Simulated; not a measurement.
Run report: CH4GaNSe, single-point calculation

System: CH4GaNSe, SMILES [NH2][Ga]1[CH2][Se]1.
Method: RKS CAM-B3LYP/STO-3G.

The geometry comes from this level: PBE0-D4/def2-TZVP.

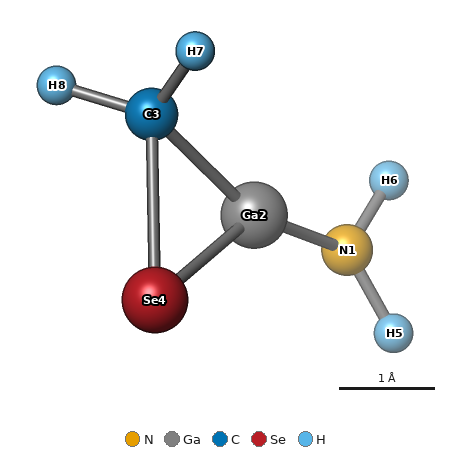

Fig. 1: The structure as given in the input (ball-and-stick view, seen at a tilt; atoms are numbered from 1 in the order of the input). Sticks mark near contacts.

**The input**
```yaml
crystal:
  periodic: [true, true, true]
  atoms:
    - {symbol: N, position_ang: [-0.979358, 1.720409, -0.325835]}
    - {symbol: Ga, position_ang: [-0.192935, 0.115695, -0.196016]}
    - {symbol: C, position_ang: [0.862934, -1.276291, 0.603582]}
    - {symbol: Se, position_ang: [-0.062623, -1.987627, -1.093210]}
    - {symbol: H, position_ang: [-1.447000, 1.994523, -1.173458]}
    - {symbol: H, position_ang: [-0.640486, 2.511666, 0.195058]}
    - {symbol: H, position_ang: [1.942543, -1.283407, 0.498546]}
    - {symbol: H, position_ang: [0.516935, -1.794969, 1.491333]}
basis:
  gaussian: {orbitals: STO-3G}
hamiltonian: {xc: {name: CAM-B3LYP}, pseudopotentials: {relativity: scalar}}
scf: {lower_state_search: full}
output: {forces: true}
```

Command:
```bash
dft run in.yaml --threads 4 --pin off --events-out ev --progress --plain --max-ram 10444MiB
```

**Log**
```
Error: YAML parse error: error: line 2 column 3: crystal: missing field `lattice` (a structure is typed as `lattice` and `atoms`, a molecule's as `atoms` in Å alone, or read from a run's directory, `checkpoint`)
 --> <input>:2:3
  |
1 | crystal:
2 |   periodic: [true, true, true]
  |   ^ crystal: missing field `lattice` (a structure is typed as `lattice` and `atoms`, a molecule's as `atoms` in Å alone, or read from a run's directory, `checkpoint`)
3 |   atoms:
4 |     - {symbol: N, position_ang: [-0.979358, 1.720409, -0.325835]}
  |
```

**Outcome**

```csv
quantity,value
outcome,refused by the program
hardware,"4 threads of Arm Neoverse V2, 23 GiB of memory available, shared host"
```

**What went wrong**

This input holds a deliberate fault: periodic. The program refused the input: “YAML parse error: error: line 2 column 3: crystal: missing field `lattice` (a structure is typed as `lattice` and `atoms`, a molecule's as `atoms` in Å alone, or read from a run's directory, `checkpoint`) --> <input>:2:3 | 1 | crystal: 2 | periodic: [true, true, true] | ^ crystal: missing field `lattice` (a structure …”

The run behind this (8 atoms in its input) lasted 0.05 s of wall time on 4 threads of Arm Neoverse V2. The machine was shared, so the time is rough. The program was a development build.
